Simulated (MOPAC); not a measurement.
**Energy and gradient calculation of Si₃NH₈F**

- system: Si₃NH₈F, multiplicity 3
- method: PM6-D3H4X, unrestricted, dispersion D3H4X, COSMO solvent (MOPAC 23.2.5)

The geometry is that of the parent species in another charge or spin state. The geometry comes from this level: GFN2-xTB.

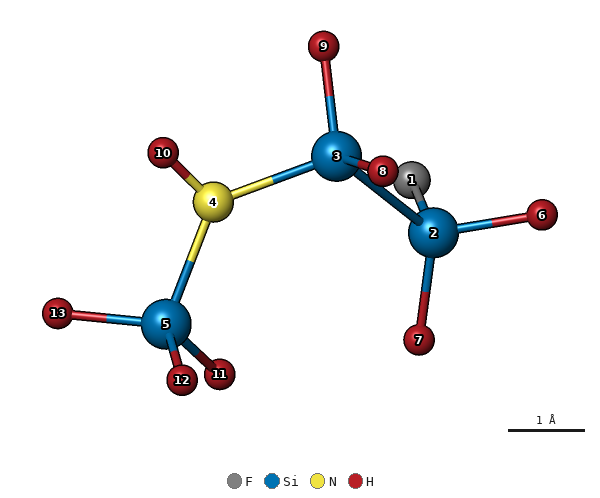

Figure 1. The input geometry (ball-and-stick view, seen at a tilt; atoms are numbered from 1 in the order of the input).

## The input (run.py)
```python
from ase.calculators.mopac import MOPAC
from ase.io import read

atoms = read("mol.xyz")
mopac = MOPAC(label="job", method="PM6-D3H4X", task="1SCF GRADIENTS RSOLV=3.0 NSPA=32 MMOK EPS=40 MULLIK AUX(PRECISION=6) THREADS=1 UHF TRIPLET", charge=0)
atoms.calc = mopac
e = atoms.get_potential_energy()
print("energy / eV: %.6f" % e)
print("forces (eV/A):")
for sym, f in zip(atoms.get_chemical_symbols(), atoms.get_forces()):
    print(f"{sym:2s} {f[0]:10.5f} {f[1]:10.5f} {f[2]:10.5f}")
print("dipole (e A):", atoms.get_dipole_moment().round(4))
```

## File mol.xyz
```
13

F     -2.350820    -1.344490     1.365910
Si    -1.003130    -0.548010     1.773410
Si     0.678850    -1.083540     0.305060
N      0.555040    -0.176970    -1.172140
Si     0.241230     1.503130    -1.463230
H     -0.770160    -1.038730     3.132630
H     -1.478960     0.829840     1.868660
H      1.994040    -0.848170     0.935040
H      0.682140    -2.482930    -0.148340
H      0.996990    -0.634540    -1.954190
H     -0.898640     1.876630    -0.629640
H      1.402430     2.335590    -1.120310
H     -0.049010     1.612190    -2.892870
```

Run on 1 thread of Arm Neoverse N1, 16 GiB of memory available, shared host.

Run as:
```bash
export ASE_MOPAC_COMMAND="mopac PREFIX.mop > /dev/null 2>&1"
python run.py
```

## The program's output
```
energy / eV: -1.605374
forces (eV/A):
F     0.26319    0.00133   -0.29207
Si    0.82475   -0.98638   -0.55052
Si   -1.13897    0.46876    0.74577
N     0.06374    0.31688    0.91000
Si   -0.09574    0.14923    0.08970
H     0.40523   -0.11187   -0.06906
H     0.35212    0.22341   -0.34822
H    -0.29071    0.35747    0.48241
H    -0.49011   -0.22462    0.27100
H     0.36939   -0.80452   -1.02792
H    -0.20757    0.28282    0.02292
H     0.01693    0.10942   -0.03633
H    -0.07226    0.21808   -0.19766
dipole (e A): [0.4349 0.1988 0.0054]
```

## Summary

- outcome: converged
- total energy: −35.934976 hartree
- dispersion energy: −0.001627 hartree
- heat of formation: −37.02 kcal/mol
- basis functions: 43
- largest force: 1.440 eV/Å
- ⟨S²⟩: 2.004
- dipole moment: 2.30 D
- wall time: 1.4 s
- peak memory: 0.12 GiB

MOPAC's energies along a path are heats of formation.
